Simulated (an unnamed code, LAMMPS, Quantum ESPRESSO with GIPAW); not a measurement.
# Melt-quench, DFT and GIPAW on a model silicate glass, part 2 of 3

LAMMPS, the unnamed code and Quantum ESPRESSO with GIPAW; PBEsol.

So far: Melt and quench; Relaxation by DFT.

**2. Relaxation by DFT (continued)**

Level of this step: DFT, PBEsol, plane waves, PAW, scalar-relativistic, relaxation; PAW set soft_1 (unnamed code).

Relaxation path:

```
step  energy less that of the first step (eV)  largest force component (eV/Å)  pressure (GPa)  volume (Å³)
   1                                   0.0000                          2.7087            2.23       375.93
   2                                  -1.4634                          1.5015            2.10       366.45
   3                                  -2.0179                          0.4723            1.40       360.28
   4                                  -2.1537                          0.5044            0.87       363.27
   5                                  -2.2819                          0.4324           -0.31       369.20
   6                                  -2.4002                          0.4088           -0.20       370.94
   7                                  -2.3884                          0.6220            0.25       371.24
   8                                  -2.4663                          0.2123           -0.03       371.00
   9                                  -2.5012                          0.1392            0.02       371.13
  10                                  -2.5005                          0.2241           -0.25       373.32
  11                                  -2.4602                          0.3390           -0.05       374.30
  12                                  -2.5312                          0.0883            0.14       372.83
  13                                  -2.5340                          0.1448           -0.14       373.42
  14                                  -2.5380                          0.0818           -0.01       373.25
  15                                  -2.5401                          0.0321            0.01       373.05
 16*                                  -2.5849                          0.0323            0.17       373.05
  17                                  -2.5897                          0.0990            0.18       373.77
  18                                  -2.5916                          0.0850           -0.04       375.33
  19                                  -2.5868                          0.1193            0.00       376.18
  20                                  -2.5934                          0.0252            0.00       375.53
 21*                                  -2.5999                          0.0255            0.03       375.53
```

Relaxation steps marked * repeat the geometry before them on a plane-wave basis chosen anew for their cell, so energy and pressure can jump there. Relaxation steps 7, 11, 19 were tried and not accepted.

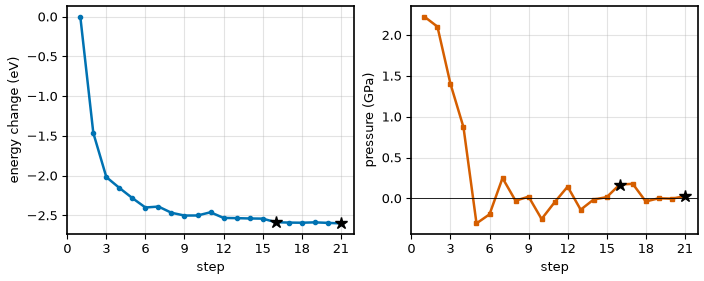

Energy and pressure along the relaxation. Stars mark steps on a basis chosen anew.

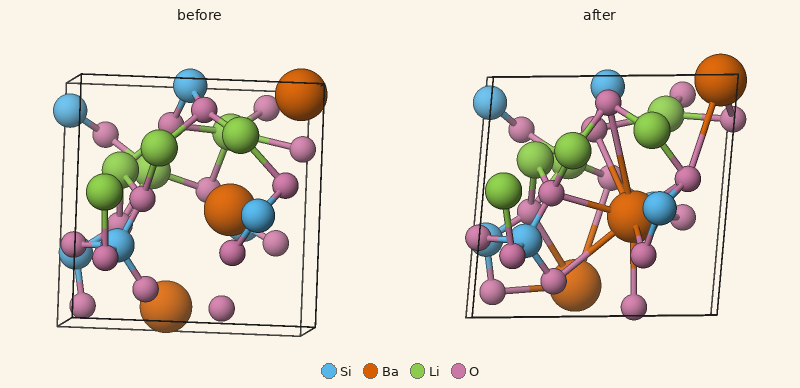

Before and after, at one scale.

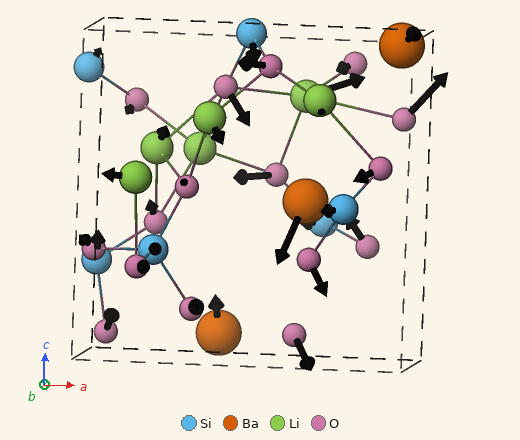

Displacements in the relaxation, exaggerated, measured against the changing cell; the longest in the cell stands for 0.65 Å. Some periodic images of atoms are drawn too.

```
     cell as run  before  after  change
           a (Å)   7.217  7.282  +0.9 %
           b (Å)   7.217  7.269  +0.7 %
           c (Å)   7.217  7.169  -0.7 %
           α (°)   90.00  85.68  -4.8 %
           β (°)   90.00  83.94  -6.7 %
           γ (°)   90.00  85.95  -4.5 %
volume (Å³/atom)   12.53  12.52  -0.1 %
```

The atoms that moved most (Å, as changes of fractional coordinates times the final cell):

```
atom      dx      dy      dz  length
 Li9   0.499  -0.383   0.177   0.653
 O21   0.387  -0.185   0.454   0.625
 Ba6  -0.224  -0.186  -0.538   0.612
 O26  -0.376   0.443  -0.028   0.582
 O22   0.145  -0.427  -0.341   0.565
 O18   0.088   0.424   0.214   0.483
 O24  -0.309  -0.294   0.011   0.427
 O17   0.220  -0.093  -0.344   0.418
```

The relaxed structure:

```xyz
30
Lattice="7.2678 0.2507 0.3773 0.2507 7.2601 0.2660 0.3773 0.2660 7.1540" Properties=species:S:1:pos:R:3 pbc="T T T"
Si    1.6457    2.6886    2.4372
Si    0.6469    5.3625    2.5308
Si    0.6577    6.1665    6.6194
Si    5.4608    0.4577    3.4717
Si    3.9718    3.5600    7.1343
Ba    4.8771    3.5755    3.3189
Ba    7.2352    2.3075    7.4147
Ba    3.4305    6.9493    1.3463
Li    5.8288    5.2848    6.4518
Li    3.0489    6.1563    5.0011
Li    0.8158    0.4407    3.7984
Li    2.8757    1.3241    5.1083
Li    5.1711    0.8648    5.7871
Li    1.9460    4.1806    4.9038
O     1.6859    7.2424    5.9008
O     2.3687    2.6511    3.8772
O     3.6817    4.5936    5.8995
O     0.9269    5.8651    1.0101
O     1.9381    5.7075    3.4243
O     0.3179    3.7282    2.5121
O     7.8026    4.9243    6.3720
O     5.0070    3.7753    0.6465
O     6.4053    7.0128    7.1230
O     3.9142    2.0163    6.5992
O     5.0749    1.2066    2.0942
O     4.3891    7.3072    4.5903
O     1.1990    1.2395    1.9180
O     6.3249    1.4745    4.4155
O     6.5026    6.2531    3.4609
O     2.5798    3.4478    1.3045
```

**3. Electric field gradients**

Nuclei with spin above ½ feel the field gradient, which sets the width and offset of their lines. It is a ground-state property, so one SCF run gives it.

This step: DFT, PBEsol, plane waves, PAW, scalar-relativistic, field gradients; PAW set soft_1, on the relaxed atoms.

File input.yaml:

```yaml
crystal:
  lattice:
    - [7.2677699, 0.25067472, 0.37732014]
    - [0.25067472, 7.26005365, 0.26595863]
    - [0.37732014, 0.26595863, 7.15400086]
  atoms:
    - { symbol: Si, position: [0.1978388, 0.35187813, 0.31715526] }
    - { symbol: Si, position: [0.04715926, 0.72511555, 0.32431966] }
[... 22 atom lines left out ...]
    - { symbol: O, position: [0.68059579, 0.13346882, 0.2518683] }
    - { symbol: O, position: [0.54060996, 0.96668071, 0.5771959] }
    - { symbol: O, position: [0.14637127, 0.15634344, 0.25457126] }
    - { symbol: O, position: [0.83551781, 0.15346828, 0.56743488] }
    - { symbol: O, position: [0.84530299, 0.81714056, 0.4088079] }
    - { symbol: O, position: [0.33149727, 0.45803871, 0.14783019] }
  symmetry: { detect: false }
kpoints:
  mp_grid: { grid: [2, 2, 2] }
scf:
  occupations: { method: fixed }
hamiltonian:
  xc: pbesol
  pseudopotentials:
    kind: paw
    frozen_core: stored
    paw: { folder: soft_1 }
    xc_functional: pbe
output:
  forces: true
  stress: true
  efg: { quadrupole_moments_barn: { Ba: 0.236, Li: -0.0401, O: -0.02558 } }
  write_density: true
  write_potential: true
  elf: true
  volumetric_format: npy
```

On the command line:

```sh
dft run input.yaml --threads 4 --pin off --max-ram 14336MiB --backend cpu --events-out ev --progress --plain --runs-dir out
```

Numbers of over 12 decimals in the logs are rounded to 6 here.

The program printed:

```text
[... set-up, SCF cycles and energies left out ...]
--- PAW observables at the nuclei: V_zz in 10²¹ V/m², potentials from the cell's mean, atoms counted from 1 ---
  atom   1  Si V_zz =    +3.246928   η = 0.9576   by run symmetry: not_imposed
            electrostatic potential = -1358.132603 V   contact ρ = none
  atom   2  Si V_zz =    -2.387192   η = 0.1816   by run symmetry: not_imposed
            electrostatic potential = -1357.611179 V   contact ρ = none
  atom   3  Si V_zz =    +3.020029   η = 0.5556   by run symmetry: not_imposed
            electrostatic potential = -1358.559783 V   contact ρ = none
  atom   4  Si V_zz =    +2.844446   η = 0.5412   by run symmetry: not_imposed
            electrostatic potential = -1358.671118 V   contact ρ = none
  atom   5  Si V_zz =    +2.898512   η = 0.2923   by run symmetry: not_imposed
            electrostatic potential = -1358.432209 V   contact ρ = none
  atom   6  Ba V_zz =    +8.505133   η = 0.8997   by run symmetry: not_imposed   C_q = +48.5342 MHz
            electrostatic potential = -9622.107383 V   contact ρ = none
  atom   7  Ba V_zz =   -11.473463   η = 0.6633   by run symmetry: not_imposed   C_q = -65.4728 MHz
            electrostatic potential = -9622.474570 V   contact ρ = none
  atom   8  Ba V_zz =   -18.503646   η = 0.2465   by run symmetry: not_imposed   C_q = -105.5902 MHz
            electrostatic potential = -9622.276709 V   contact ρ = none
  atom   9  Li V_zz =    +0.150330   η = 0.9312   by run symmetry: not_imposed   C_q = -0.1458 MHz
            electrostatic potential = -170.117545 V   contact ρ = none
  atom  10  Li V_zz =    +0.145653   η = 0.4281   by run symmetry: not_imposed   C_q = -0.1412 MHz
            electrostatic potential = -170.798739 V   contact ρ = none
  atom  11  Li V_zz =    +0.345827   η = 0.2394   by run symmetry: not_imposed   C_q = -0.3353 MHz
            electrostatic potential = -169.979169 V   contact ρ = none
  atom  12  Li V_zz =    +0.081236   η = 0.8275   by run symmetry: not_imposed   C_q = -0.0788 MHz
            electrostatic potential = -170.423399 V   contact ρ = none
  atom  13  Li V_zz =    -0.196043   η = 0.7460   by run symmetry: not_imposed   C_q = +0.1901 MHz
            electrostatic potential = -170.872866 V   contact ρ = none
  atom  14  Li V_zz =    -0.289314   η = 0.5724   by run symmetry: not_imposed   C_q = +0.2805 MHz
            electrostatic potential = -170.648613 V   contact ρ = none
  atom  15  O  V_zz =    +5.452640   η = 0.1607   by run symmetry: not_imposed   C_q = -3.3726 MHz
            electrostatic potential = -622.185676 V   contact ρ = none
  atom  16  O  V_zz =    +4.291710   η = 0.3973   by run symmetry: not_imposed   C_q = -2.6545 MHz
            electrostatic potential = -622.123423 V   contact ρ = none
  atom  17  O  V_zz =    +4.471781   η = 0.2973   by run symmetry: not_imposed   C_q = -2.7659 MHz
            electrostatic potential = -622.256803 V   contact ρ = none
  atom  18  O  V_zz =    +8.393210   η = 0.2999   by run symmetry: not_imposed   C_q = -5.1914 MHz
            electrostatic potential = -621.327711 V   contact ρ = none
  atom  19  O  V_zz =    +4.871808   η = 0.3141   by run symmetry: not_imposed   C_q = -3.0133 MHz
            electrostatic potential = -622.029976 V   contact ρ = none
  atom  20  O  V_zz =    +6.663708   η = 0.8189   by run symmetry: not_imposed   C_q = -4.1216 MHz
            electrostatic potential = -620.869141 V   contact ρ = none
  atom  21  O  V_zz =    +5.270419   η = 0.1537   by run symmetry: not_imposed   C_q = -3.2599 MHz
            electrostatic potential = -622.658952 V   contact ρ = none
  atom  22  O  V_zz =    +4.337156   η = 0.4052   by run symmetry: not_imposed   C_q = -2.6826 MHz
            electrostatic potential = -622.529941 V   contact ρ = none
  atom  23  O  V_zz =    +5.118991   η = 0.3629   by run symmetry: not_imposed   C_q = -3.1662 MHz
            electrostatic potential = -622.536780 V   contact ρ = none
  atom  24  O  V_zz =    +4.703880   η = 0.5580   by run symmetry: not_imposed   C_q = -2.9095 MHz
            electrostatic potential = -622.152681 V   contact ρ = none
  atom  25  O  V_zz =    +3.805725   η = 0.0722   by run symmetry: not_imposed   C_q = -2.3539 MHz
            electrostatic potential = -622.523237 V   contact ρ = none
  atom  26  O  V_zz =    +4.082328   η = 0.4273   by run symmetry: not_imposed   C_q = -2.5250 MHz
            electrostatic potential = -622.400782 V   contact ρ = none
  atom  27  O  V_zz =    +3.756113   η = 0.1777   by run symmetry: not_imposed   C_q = -2.3232 MHz
            electrostatic potential = -622.279855 V   contact ρ = none
  atom  28  O  V_zz =    +4.885982   η = 0.5614   by run symmetry: not_imposed   C_q = -3.0221 MHz
            electrostatic potential = -622.489814 V   contact ρ = none
  atom  29  O  V_zz =    +7.973161   η = 0.5023   by run symmetry: not_imposed   C_q = -4.9316 MHz
            electrostatic potential = -620.863564 V   contact ρ = none
  atom  30  O  V_zz =    +8.605530   η = 0.1190   by run symmetry: not_imposed   C_q = -5.3227 MHz
            electrostatic potential = -621.223854 V   contact ρ = none
--- Band table (eV; the first three rows and the last of 8) ---
[...]
```

Elapsed: 12 s, on 4 threads of Arm Neoverse V1, shared host; peak memory 1.2 GiB.

The largest coupling is 105.6 MHz, on Ba8 (Ba[7]).

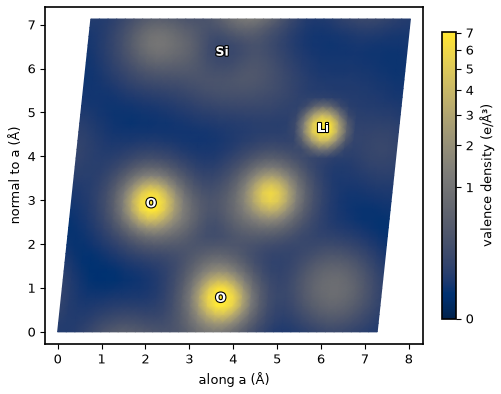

Valence density in the ac plane at fractional y = 0.801, with atoms of Si and Li and O within 0.2 Å of it. It is the smooth field of the valence electrons, not physical close to the nuclei. The map starts off the cell's origin, so that atoms lie inside it. The colour scale is stretched toward low values.

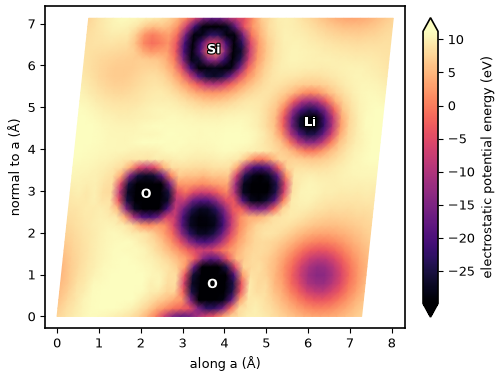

Electrostatic potential energy in the ac plane at fractional y = 0.801, with atoms of Si and Li and O within 0.2 Å of it. With pseudopotentials it is smooth inside the atoms' cores, unlike the true potential. The map starts off the cell's origin, so that atoms lie inside it.

**4. The SCF step for GIPAW**

The magnetic response is built on the occupied wave functions of its own program, converged tightly since errors pass straight into the currents.

A patched development version of Quantum ESPRESSO. The PAW files were made with ld1.x from the pslibrary 1.0.0 recipes, with GIPAW reconstruction switched on.

File scf.in:

```
&control
  calculation = 'scf'
  prefix = 'x'
  outdir = './tmp/'
  pseudo_dir = './'
/
&system
  ibrav = 0
  nat = 30
  ntyp = 4
  ecutwfc = 50
  ecutrho = 330
  nbnd = 82
  nosym = .true.
/
&electrons
  conv_thr = 1.0d-09
  mixing_beta = 0.7
  electron_maxstep = 100
/
ATOMIC_SPECIES
  Si 28.085 Si.pbesol-n-kjpaw_psl.1.0.0-gipaw.UPF
  Ba 137.327 Ba.pbesol-spn-kjpaw_psl.1.0.0-gipaw.UPF
  Li 6.940 Li.pbesol-sl-kjpaw_psl.1.0.0-gipaw.UPF
  O 15.999 O.pbesol-n-kjpaw_psl.1.0.0-gipaw.UPF
CELL_PARAMETERS angstrom
  7.26776990 0.25067472 0.37732014
  0.25067472 7.26005365 0.26595863
  0.37732014 0.26595863 7.15400086
ATOMIC_POSITIONS crystal
  Si 0.19783880 0.35187813 0.31715526
  Si 0.04715926 0.72511555 0.32431966
  Si 0.01593192 0.81606602 0.89408839
  Si 0.72746733 0.02158464 0.44610429
  Si 0.48175161 0.43871442 0.95552332
  Ba 0.63387434 0.45545751 0.41355238
  Ba 0.93614718 0.24969776 0.97778501
  Ba 0.43291079 0.93746381 0.13050717
  Li 0.73532911 0.67184115 0.83808694
  Li 0.35776265 0.81179945 0.65001610
  Li 0.08366179 0.03857138 0.52510740
  Li 0.35485607 0.14485257 0.68994805
  Li 0.66914210 0.06776563 0.77112172
  Li 0.21503628 0.54446091 0.65387571
  O 0.15821273 0.96350804 0.78066330
  O 0.28762204 0.33639633 0.51428343
  O 0.44581906 0.58878484 0.77923848
  O 0.09439366 0.80070657 0.10645303
  O 0.21758207 0.76255635 0.43882518
  O 0.00922535 0.50104163 0.33203447
  O 1.01013792 0.61355627 0.81460646
  O 0.66993771 0.49553813 0.03661217
  O 0.80238118 0.90454537 0.91972042
  O 0.48457196 0.22845003 0.88840523
  O 0.68059579 0.13346882 0.25186830
  O 0.54060996 0.96668071 0.57719590
  O 0.14637127 0.15634344 0.25457126
  O 0.83551781 0.15346828 0.56743488
  O 0.84530299 0.81714056 0.40880790
  O 0.33149727 0.45803871 0.14783019
K_POINTS automatic
  2 2 2 1 1 1
```

On the command line:

```sh
mpirun -np 4 pw.x -nk 2 -in scf.in > scf.out
```

The program printed:

```text
[...]
as large as its charge; the limit is 4.5
     Functions over the limit replaced by smooth ones with the moment of the charge, as mend_augmentation asks: 4
     This moves results (see INPUT_PW). Waves and levels in the save fit builds from 8.0dev_s219 on

     bravais-lattice index     =            0
     lattice parameter (alat)  =      13.7607  a.u.
     unit-cell volume          =    2534.1996 (a.u.)^3
     number of atoms/cell      =           30
     number of atomic types    =            4
     number of electrons       =       164.00
     number of Kohn-Sham states=           82
     kinetic-energy cutoff     =      50.0000  Ry
     charge density cutoff     =     330.0000  Ry
     scf convergence threshold =      1.0E-09
     mixing beta               =       0.7000
     number of iterations used =            8  plain     mixing
     Exchange-correlation= SLA-PW-PSX-PSC
                           (   1   4  10   8   0   0   0)
[...]
Si                4.00    28.08500     Si( 1.00)
     Ba               10.00   137.32700     Ba( 1.00)
     Li                3.00     6.94000     Li( 1.00)
     O                 6.00    15.99900     O ( 1.00)

     No symmetry found
[...]
number of k points=     4
[...]
Dense  grid:   256561 G-vectors     FFT dimensions: (  80,  80,  80)

     Smooth grid:   121047 G-vectors     FFT dimensions: (  64,  64,  64)

     Check: negative core charge=   -0.000003

     Initial potential from superposition of free atoms

     starting charge     163.9215, renormalised to     164.0000
     Starting wfcs are  129 randomized atomic wfcs

     Self-consistent Calculation

     iteration #  1     ecut=    50.00 Ry     beta= 0.70
     Davidson diagonalization with overlap
     ethr =  1.00E-02,  avg # of iterations =  2.0

     total energy              =   -2263.26058258 Ry
     estimated scf accuracy    <       8.55134020 Ry

     iteration #  2     ecut=    50.00 Ry     beta= 0.70
     Davidson diagonalization with overlap
     ethr =  5.21E-03,  avg # of iterations =  5.0

     total energy              =   -2267.53374727 Ry
     estimated scf accuracy    <       9.54883809 Ry

     iteration #  3     ecut=    50.00 Ry     beta= 0.70
     Davidson diagonalization with overlap
     ethr =  5.21E-03,  avg # of iterations =  2.0

     total energy              =   -2266.83766594 Ry
     estimated scf accuracy    <       2.29200052 Ry

     iteration #  4     ecut=    50.00 Ry     beta= 0.70
     Davidson diagonalization with overlap
     ethr =  1.40E-03,  avg # of iterations =  6.5

     total energy              =   -2269.27716717 Ry
     estimated scf accuracy    <       2.17367506 Ry

     iteration #  5     ecut=    50.00 Ry     beta= 0.70
     Davidson diagonalization with overlap
     ethr =  1.33E-03,  avg # of iterations =  1.0

     total energy              =   -2268.68304821 Ry
     estimated scf accuracy    <       1.37667153 Ry

     iteration #  6     ecut=    50.00 Ry     beta= 0.70
     Davidson diagonalization with overlap
     ethr =  8.39E-04,  avg # of iterations =  3.5

     total energy              =   -2268.95728010 Ry
     estimated scf accuracy    <       0.06253693 Ry

[...]
total energy              =   -2269.07797255 Ry
[...]
iteration # 29     ecut=    50.00 Ry     beta= 0.70
     Davidson diagonalization with overlap
     ethr =  4.19E-12,  avg # of iterations =  5.8

     total energy              =   -2269.07797255 Ry
     estimated scf accuracy    <          2.0E-09 Ry

     iteration # 30     ecut=    50.00 Ry     beta= 0.70
     Davidson diagonalization with overlap
     ethr =  1.21E-12,  avg # of iterations =  4.8

     total energy              =   -2269.07797255 Ry
     estimated scf accuracy    <          1.5E-09 Ry

     iteration # 31     ecut=    50.00 Ry     beta= 0.70
     Davidson diagonalization with overlap
     ethr =  9.09E-13,  avg # of iterations =  5.5

     End of self-consistent calculation
     [one-electron energies left out]

!    total energy              =   -2269.07797255 Ry
     total all-electron energy =    -54183.233572 Ry
     estimated scf accuracy    <          2.7E-10 Ry

     The total energy is the sum of the following terms:
     one-electron contribution =    -266.37760238 Ry
     hartree contribution      =     222.82310889 Ry
     xc contribution           =    -232.93918818 Ry
     ewald contribution        =    -567.79619163 Ry
     one-center paw contrib.   =   -1424.78809924 Ry

     convergence has been achieved in  31 iterations
[...]
JOB DONE.
```

(Continued in part 3 of 3.)

[Banner, clock, file and message-heading lines were taken out of the pw.x and gipaw.x logs.]

[Logs are printed without paths, hosts, clocks, repeated set-up lines and the standing remarks that a program may print on its own settings, such as how far it seeks lower states.]

[Hosts, paths, dates, database ids (printed as entryN), source tags and the programs' standing remarks are cut or masked in the printed files.]

[Where a shifted k mesh is named, it is that of the shielding runs; field gradients and relaxations by the unnamed code can have run on the unshifted mesh.]

[This study's Quantum ESPRESSO runs used a patched development version (8.0dev).]
